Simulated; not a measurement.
# C2H8GaN (SMILES [CH3][Ga]([CH3])[NH2]): the electronic atomisation energy, rung by rung

C2H8GaN has 12 atoms, charge 0, and is taken as a singlet. SMILES: `[CH3][Ga]([CH3])[NH2]`. Geometry: relaxed at PBE0-D4/def2-TZVP.

Quantity: the electronic atomisation energy, in eV. The values are calculated. Electronic energies at fixed atoms, without zero-point motion or spin-orbit coupling.

```
          level                   kind  program  value (eV)  less CCSD(T)/cc-pVDZ  CPU time (all runs)
  SVWN5/cc-pVDZ                    LDA  unnamed       48.13                 +8.17                 11 s
   BLYP/cc-pVDZ                    GGA  unnamed       41.66                 +1.70                 15 s
 revPBE/cc-pVDZ                    GGA  unnamed       41.46                 +1.50                 15 s
  B3LYP/cc-pVDZ          global hybrid  unnamed       42.03                 +2.07                 19 s
   PBE0/cc-pVDZ          global hybrid  unnamed       42.34                 +2.38                 18 s
    MP2/cc-pVDZ    perturbation theory  unnamed       40.22                 +0.26                8.4 s
CCSD(T)/cc-pVDZ  coupled cluster or CI  unnamed       39.96                  0.00                 79 s
   CCSD/cc-pVDZ  coupled cluster or CI  unnamed       39.59                 -0.37                 47 s
```

CCSD(T)/cc-pVDZ is the highest level here, not the true value. All-electron rows without a relativistic Hamiltonian named are non-relativistic. The values span 39.59 to 48.13 eV. In the correlated wave-function rows the outer d shell of Ga is correlated, in sets not made for it. CPU times are rough (shared hosts): they show what a rung costs within a factor of a few.

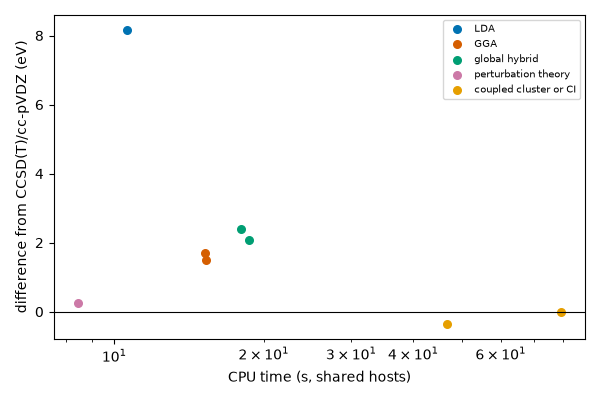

Difference from CCSD(T)/cc-pVDZ against processor time, one point a level.

Run times: 38 timed runs behind this needed 0.04 to 78 s of wall time each (median 0.32 s), on one thread of Arm Neoverse V1. Launch command of the longest: `dft run molecule.yaml --threads 1 --pin off --max-ram 3480MiB --events-out events.jsonl --progress --plain --runs-dir runs`. The machines were shared, so the times are rough. The program was a development build.
